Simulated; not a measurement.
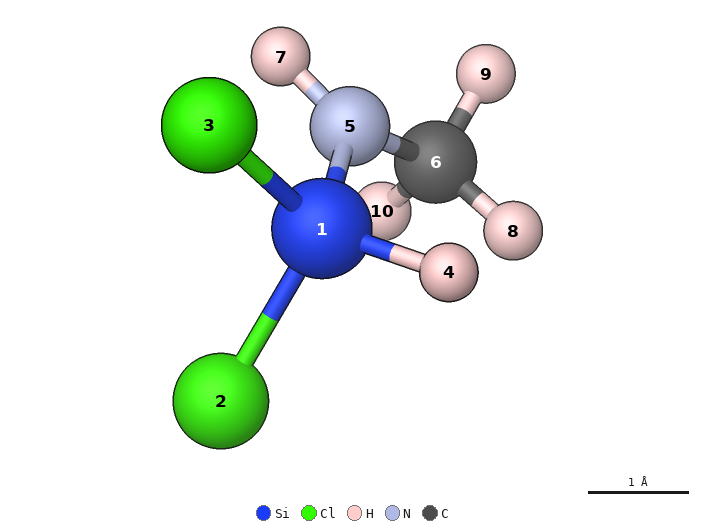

The view is orthographic, and the bar gives the scale. Computed geometry: PBE0-D4/def2-TZVP optimisation.

Give an XYZ file in the frame of the picture: x to the right, y up, z towards the viewer, origin at the mean of the atomic positions.

```xyz
10
CH5Cl2NSi
Si  -0.43  -0.40   1.19
Cl  -1.44  -2.13   0.72
Cl  -1.56   0.64   2.54
H    0.84  -0.84   1.80
N   -0.15   0.63  -0.12
C    0.71   0.27  -1.23
H   -0.84   1.33  -0.33
H    1.49  -0.42  -0.89
H    1.21   1.15  -1.63
H    0.17  -0.23  -2.05
```

A run of the PBE0-D4/def2-TZVP relaxation behind this (10 atoms in its input) took 9 s (wall time) on 8 threads of Arm Neoverse V2. The host was shared with other jobs. The program was a development build.
